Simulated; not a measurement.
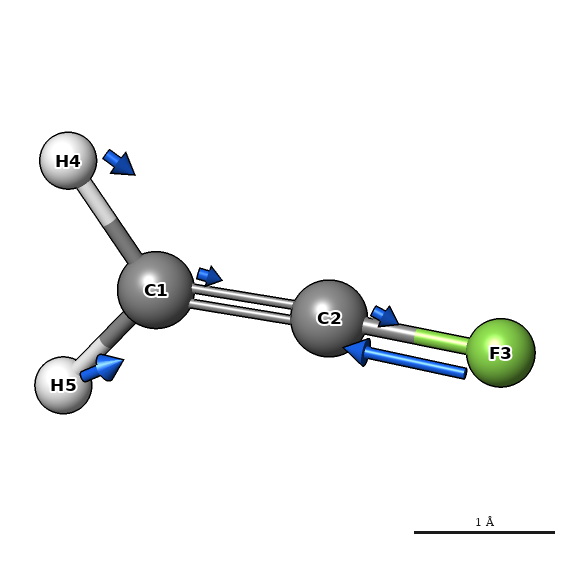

Arrows show the forces on the atoms, 0.2 Å of arrow for 1 eV/Å; forces under a tenth of the largest aren't drawn. Charge +1, singlet. Level of theory: PBE-D4/def2-TZVPP.

**On which atom is the force largest, and how large is it?**

On F3: 4.70 eV/Å.

**Along which bond is the force strongest?**

C2–F3, now 1.310 Å: the forces pull its atoms together, so a first step downhill shortens it.

List the force components in the frame of the picture (x right, y up, z towards the viewer), in eV/Å.

```
atom     Fx     Fy     Fz
  C1   0.92  −0.27   0.03
  C2   0.96  −0.52   0.13
  F3  −4.43   0.95  −1.25
  H4   1.08  −0.79   0.05
  H5   1.48   0.63   1.04
```

Cost: the PBE-D4/def2-TZVPP run behind this (5 atoms in its input) took 0.45 s of wall time on 4 threads (processor not recorded). The program was a development build.
